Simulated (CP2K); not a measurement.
# BSi2NH7OF (SMILES B[SiH](O)[SiH](N)F) at PM6

What is the vertical singlet–triplet gap of BSi2NH7OF at PM6? Input form: an ASE script.

Program for the calculation: CP2K 2026.2.

4 further runs of the same task are left out: 3 that didn't finish, 1 set aside as unsound or not needed.

## (1) The structure to begin with

BSi2NH7OF: 13 atoms, total charge 0, spin state singlet. As SMILES, `B[SiH](O)[SiH](N)F`. Geometry: a rough force-field guess. This is one conformer, not always the lowest.

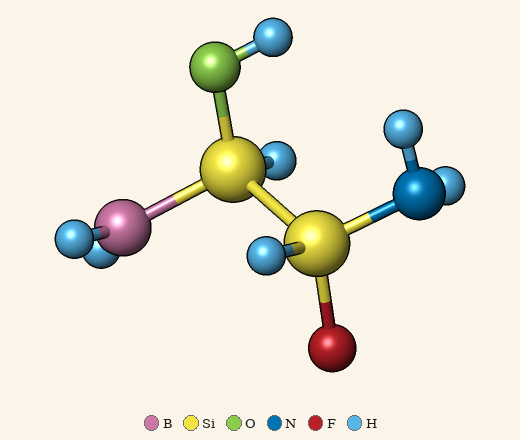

Viewed from a chosen angle; boron pink, silicon yellow, oxygen green, nitrogen blue, fluorine red, hydrogen blue.

## (2) Energy and forces at PM6

molecule.xyz reads:

```xyz
13

B     -1.823400     0.940900     1.276900
Si    -0.353200     0.837000     0.073000
O      0.955100     1.677000     0.736800
Si     0.245800    -1.305400    -0.192600
N      1.588400    -1.470500    -1.291800
F     -1.141700    -2.116000    -0.863500
H     -1.774500     0.564900     2.369400
H     -2.832700     1.505000     0.879900
H     -0.684600     1.442400    -1.189600
H      1.685200     1.648200     0.069400
H      0.484300    -1.901300     1.141500
H      2.381600    -0.912100    -0.817200
H      1.290100    -0.944800    -2.177400
```

cp2k_ase.py reads:

```python
import numpy as np
from ase.io import read
from ase.calculators.cp2k import CP2K

atoms = read("molecule.xyz")
atoms.set_cell([17.2, 15.8, 16.5])
atoms.center()
cp2k_input = """
&FORCE_EVAL
 METHOD Quickstep
 &DFT
  &QS
   METHOD PM6
   EPS_DEFAULT 1.0E-10
   &SE
    &COULOMB
     CUTOFF [angstrom] 50
     RC_RANGE [angstrom] 0
    &END COULOMB
    &EXCHANGE
     CUTOFF [angstrom] 50
     RC_RANGE [angstrom] 0
    &END EXCHANGE
   &END SE
  &END QS
  &POISSON
   PERIODIC NONE
   POISSON_SOLVER ANALYTIC
  &END POISSON
  ! self-consistent field
  &SCF
   SCF_GUESS ATOMIC
   EPS_SCF 1.0E-06
   MAX_SCF 100
   ADDED_MOS 2
   &DIAGONALIZATION
    ALGORITHM STANDARD
   &END DIAGONALIZATION
   &MIXING
    METHOD DIRECT_P_MIXING
    ALPHA 0.4
   &END MIXING
  &END SCF
  &PRINT
   &MOMENTS
    PERIODIC F
    REFERENCE COM
    MAX_MOMENT 1
   &END MOMENTS
   &MO ON
    ENERGIES T
    OCCUPATION_NUMBERS T
    NDIGITS 6
    &EACH
     QS_SCF 0
    &END EACH
    ADD_LAST NUMERIC
   &END MO
   &HIRSHFELD OFF
   &END HIRSHFELD
  &END PRINT
 &END DFT
 &SUBSYS
 &END SUBSYS
&END FORCE_EVAL
"""
calculator = CP2K(command="cp2k.psmp -s", label="job", inp=cp2k_input, basis_set=None, basis_set_file=None, potential_file=None, pseudo_potential=None, xc=None, cutoff=None, max_scf=None, charge=None, uks=False,
            force_eval_method=None, print_level="LOW", poisson_solver=None, stress_tensor=False)
atoms.calc = calculator
e = atoms.get_potential_energy()
f = atoms.get_forces()
print(f"energy = {e:.6f} eV")
print("forces (eV/angstrom):")
for s, v in zip(atoms.get_chemical_symbols(), f):
    print(f"{s:2s} {v[0]:10.5f} {v[1]:10.5f} {v[2]:10.5f}")
```

On the command line:

```
OMP_NUM_THREADS=1 python cp2k_ase.py
```

The program printed:

```text
energy = -1238.327331 eV
forces (eV/angstrom):
B    -2.06285    1.03224    0.30116
Si    0.89708   -1.76773   -0.84029
O     0.56148   -0.19260   -1.01961
Si   -3.47987   -1.17470   -0.30566
N     0.18205    2.17039    0.04352
F     2.35360    1.52801    1.20866
H    -0.18996   -0.33477    0.86683
H     0.57613   -0.55830    0.36533
H     0.03747    0.34605   -0.55894
H     0.40786    0.70905    0.80560
H     0.06530    0.05379   -0.26465
H    -0.25654   -0.92628   -0.96689
H     0.90824   -0.88516    0.36494
```

job.out:

```text
CP2K| version string:                                       CP2K version 2026.2
 CP2K| Input file name                                                   job.inp

[... 19 lines left out ...]
 *** WARNING in qs_kind_types.F:2264 :: Information provided in the input ***
[... 8 lines left out ...]
 *** WARNING in qs_kind_types.F:2264 :: Information provided in the input ***
[... 81 lines left out ...]
  *** SCF run converged in    20 steps ***
[... 23 lines left out ...]
 SE_DIPOLE| Dipole type                                             non-periodic
[... 2 lines left out ...]
 SE_DIPOLE| Derivative [a.u.]       0.00000000       0.00000000       0.00000000
[... 27 lines left out ...]
 -------------------------------------------------------------------------------
```

Wall time 1.5 s (1 thread of Intel Xeon 6975P-C (Granite Rapids), shared host); peak memory 0.18 GiB.

## (3) The triplet, same level

molecule.xyz is that of step 2.

job.py reads:

```python
import numpy as np
from ase.io import read
from ase.calculators.cp2k import CP2K

atoms = read("molecule.xyz")
atoms.set_cell([17.2, 15.8, 16.5])
atoms.center()
cp2k_input = """
&FORCE_EVAL
   METHOD Quickstep
   &DFT
      MULTIPLICITY 3
      UNRESTRICTED_KOHN_SHAM T
      &QS
         METHOD PM6
         EPS_DEFAULT 1.0E-10
         &SE
            &COULOMB
               CUTOFF [angstrom] 50
               RC_RANGE [angstrom] 0
            &END COULOMB
            &EXCHANGE
               CUTOFF [angstrom] 50
               RC_RANGE [angstrom] 0
            &END EXCHANGE
         &END SE
      &END QS
      &POISSON
         PERIODIC NONE
         POISSON_SOLVER ANALYTIC
      &END POISSON
      &SCF
         SCF_GUESS ATOMIC
         EPS_SCF 1.0E-06
         MAX_SCF 150
         &DIAGONALIZATION
            ALGORITHM STANDARD
         &END DIAGONALIZATION
         &MIXING
            METHOD DIRECT_P_MIXING
            ALPHA 0.4
         &END MIXING
      &END SCF
      &PRINT
         &MOMENTS
            PERIODIC F
            REFERENCE COM
            MAX_MOMENT 1
         &END MOMENTS
         &MO ON
            ENERGIES T
            OCCUPATION_NUMBERS T
            NDIGITS 6
            &EACH
               QS_SCF 0
            &END EACH
            ADD_LAST NUMERIC
         &END MO
         &HIRSHFELD OFF
         &END HIRSHFELD
      &END PRINT
   &END DFT
   &SUBSYS
   &END SUBSYS
&END FORCE_EVAL
"""
calculator = CP2K(command="cp2k.psmp -s", label="calc", inp=cp2k_input, basis_set=None, basis_set_file=None, potential_file=None, pseudo_potential=None, xc=None, cutoff=None, max_scf=None, charge=None, uks=False,
            force_eval_method=None, print_level="LOW", poisson_solver=None, stress_tensor=False)
atoms.calc = calculator
e = atoms.get_potential_energy()
f = atoms.get_forces()
print(f"energy = {e:.6f} eV")
print("forces (eV/angstrom):")
for s, v in zip(atoms.get_chemical_symbols(), f):
    print(f"{s:2s} {v[0]:10.5f} {v[1]:10.5f} {v[2]:10.5f}")
```

On the command line:

```
OMP_NUM_THREADS=1 python job.py
```

The program printed:

```text
energy = -1236.783863 eV
forces (eV/angstrom):
B    -1.92603    0.31756    0.11372
Si    0.20899   -1.07045    0.11142
O     0.26762   -0.58628   -1.06550
Si   -4.06898   -1.02451    0.22362
N     0.01975    2.33569    0.08601
F     2.55706    1.56842    1.14768
H     0.59161   -0.46442    0.75312
H     1.05425   -0.28867   -0.45617
H    -0.00504    0.21065   -0.53513
H     0.43378    0.75489    0.67986
H     0.15121    0.07924   -0.38317
H    -0.22441   -0.92557   -0.96219
H     0.94019   -0.90656    0.28676
```

calc.out:

```text
CP2K| version string:                                       CP2K version 2026.2
 CP2K| Input file name                                                  calc.inp

[... 19 lines left out ...]
 *** WARNING in qs_kind_types.F:2264 :: Information provided in the input ***
[... 8 lines left out ...]
 *** WARNING in qs_kind_types.F:2264 :: Information provided in the input ***
[... 101 lines left out ...]
  *** SCF run converged in    33 steps ***
[... 33 lines left out ...]
 SE_DIPOLE| Dipole type                                             non-periodic
[... 2 lines left out ...]
 SE_DIPOLE| Derivative [a.u.]       0.00000000       0.00000000       0.00000000
[... 27 lines left out ...]
 -------------------------------------------------------------------------------
```

Wall time 1.4 s (1 thread of Intel Xeon 6975P-C (Granite Rapids), shared host); peak memory 0.18 GiB.

## (4) What came out

Level: PM6.

| quantity | value |
| --- | --- |
| singlet: total energy | -45.50769 Eh |
| singlet: dipole moment | 3.70 D |
| singlet: HOMO energy | -8.27 eV |
| singlet: LUMO energy | -1.59 eV |
| singlet: HOMO–LUMO gap | 6.68 eV |
| singlet: heat of formation | -82.2 kcal/mol |
| triplet: total energy | -45.45097 Eh |
| triplet: dipole moment | 4.75 D |
| triplet: HOMO energy (highest over α and β) | -7.01 eV |
| triplet: heat of formation | -46.7 kcal/mol |
| vertical energy of the triplet above the singlet | 1.543 eV |

What this shows: At this shape the triplet lies 1.54 eV (36 kcal/mol) above the singlet.
